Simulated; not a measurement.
# Layer-resolved density of states of Se/Ta(110)

The density of states of Se/Ta(110), projected onto the atoms of each layer (PBE, 6 × 6 k-points in the plane). Symbols along the top name the layers, the dashed line is the Fermi level. The brightest or darkest 1 % of values share one colour.

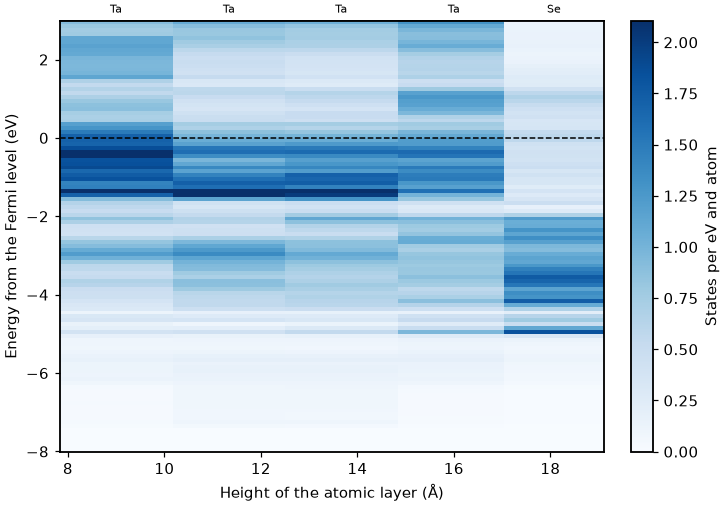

The filled Se states in this window gather around −3.8 eV: 43 % of them lie within 0.75 eV of it. Within 1 eV of the Fermi level the Ta layer at 9.0 Å has the most states, 1.46 per eV and atom, and the Se layer at 18.1 Å the fewest, 0.44. There is one Se atom to 15.5 Å² of surface. Se sits on the upper face alone. The lower face is bare. Only some of the empty bands were computed, so the map stops below the last of them and may lack states near its top. Spin–orbit coupling is left out.

Run time: 7.6 min on 4 threads of Arm Neoverse V1, shared host (relaxation of atoms and DOS, PBE, Ta8Se, 18 atoms, k-mesh 6×6×1, cutoff 420 eV).
